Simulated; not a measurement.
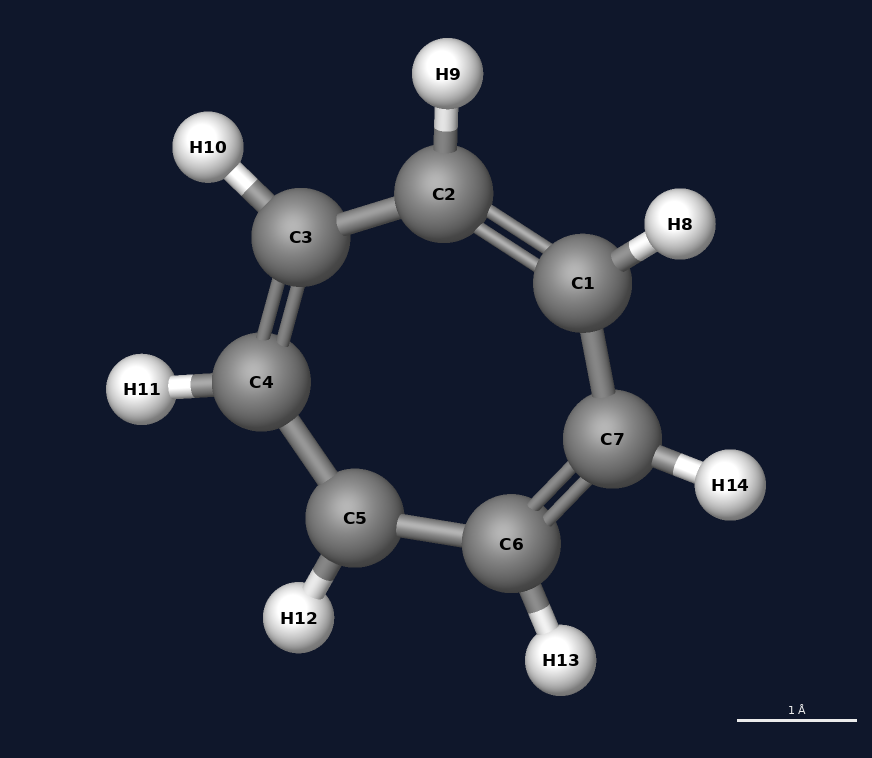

The picture comes from a calculation with the program.

Orthographic view with a scale bar. The species has charge +1 and is a spin singlet. Geometry: a fixed input geometry, not necessarily a minimum.

Reconstruct the coordinates (Å) as seen: x to the right, y up, z towards the viewer, origin at the mean of the atomic positions.

```xyz
14
C7H7
C    1.22   0.74   0.76
C    0.05   1.49   0.60
C   -1.16   1.13  -0.01
C   -1.49  -0.09  -0.61
C   -0.70  -1.24  -0.76
C    0.62  -1.45  -0.33
C    1.47  -0.57   0.34
H    2.04   1.24   1.27
H    0.08   2.50   1.01
H   -1.94   1.89  -0.01
H   -2.50  -0.15  -1.03
H   -1.18  -2.08  -1.27
H    1.03  -2.44  -0.55
H    2.46  -0.96   0.58
```
